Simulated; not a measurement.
The electronic bands computed for armchair MoS2 nanoribbon (N = 7, bare edges).

Computed with an electronic-structure code: DFT r2SCAN, plane waves, PAW; bands of a perfect wire at the PBE geometry. Settings: cutoff 500 eV, 1×1×11 k-mesh, Fermi-Dirac occupations, smearing width 0.05 eV, PAW set soft 2.

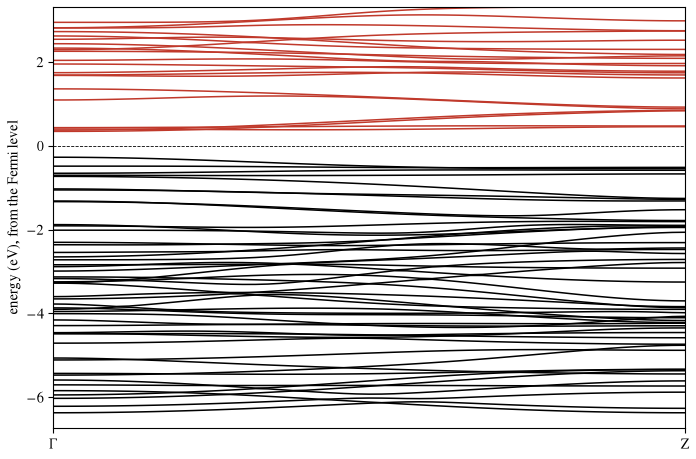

Electronic bands along the path; lines of filled and empty bands in two colours.

Read off the main features.

The path shows a direct gap of 0.62 eV (valence top at Γ, conduction bottom at Γ). The 182 valence electrons fill 91 bands exactly, which allows a gap.

The electronic bands at the labelled points (eV, zero at the Fermi level; v1 is the highest filled band, c1 the lowest empty one):

```
point     v4     v3     v2     v1    c1    c2    c3    c4
    Γ  -0.71  -0.66  -0.49  -0.28  0.34  0.37  0.40  0.43
    Z  -0.67  -0.59  -0.55  -0.52  0.45  0.47  0.83  0.84
```

Measured cost: 3.9 min on 4 threads of Arm Neoverse V1, shared host (SCF and bands, r2SCAN, MoS2, 21 atoms, k-mesh 1×1×11, cutoff 500 eV).

[Logs are printed without paths, hosts, clocks, repeated set-up lines and the standing remarks that a program may print on its own settings, such as how far it seeks lower states.]

[Hosts, paths, dates, database ids (printed as entryN), source tags and the programs' standing remarks are cut or masked in the printed files.]
